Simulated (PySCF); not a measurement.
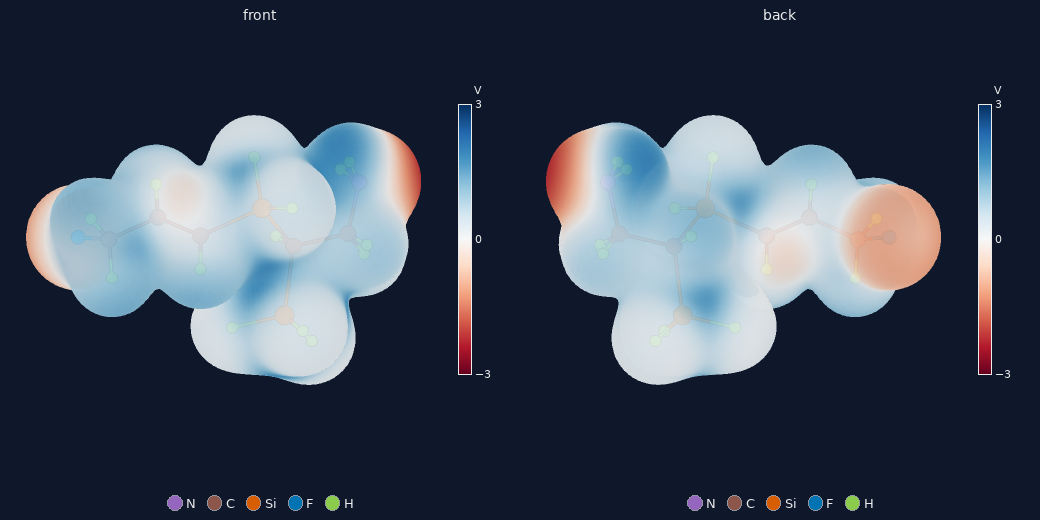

C5H14FNSi2. The molecular electrostatic potential painted on the density surface at 0.004 e/bohr³, seen from the front and from behind; the colour scale runs from red (negative) to blue (positive).

Geometry: GFN2-xTB.

The calculation used PySCF 2.14.0, PBE0/pcSseg-1, SCF density, gas phase, non-relativistic.

```xyz
23

N    -3.1457    0.4708    1.5386
C    -2.7836   -0.2574    0.3391
C    -1.2847   -0.5536    0.1637
Si   -0.9839   -1.5788   -1.4159
Si   -0.2448    1.0465    0.2530
C     1.4843    0.7100   -0.3976
C     2.5645    0.5874    0.3578
C     3.9404    0.3217   -0.1651
F     4.5981   -0.5885    0.6323
H    -2.7612    1.4085    1.5179
H    -2.7718    0.0018    2.3572
H    -3.1460    0.3220   -0.5141
H    -3.3427   -1.1989    0.3621
H    -0.9770   -1.1828    1.0087
H     0.4046   -2.0405   -1.4439
H    -1.2606   -0.7587   -2.5980
H    -1.8779   -2.7396   -1.4148
H    -0.1312    1.5344    1.6377
H    -0.8649    2.0927   -0.5732
H     1.5988    0.6037   -1.4696
H     2.5079    0.6824    1.4335
H     3.9244   -0.0930   -1.1785
H     4.5484    1.2368   -0.1479
```

### Which sites attract a positive test charge, and which a negative one?

A positive charge is drawn to the negative regions and a negative charge to the positive ones. The most negative region (about −2.1 V) lies over N1, the most positive (about +1.9 V) over Si4, Si5, H10 and H11. N1 is a likely acceptor of a hydrogen bond.

### How polar is the molecule by this calculation?

Its dipole moment is 1.03 D.

The PBE0/pcSseg-1 NMR shielding run behind this (23 atoms in its input) took 2.1 min (wall time) on one thread of Arm Neoverse N1, with a peak memory of 1.1 GiB. The host was shared with other jobs.
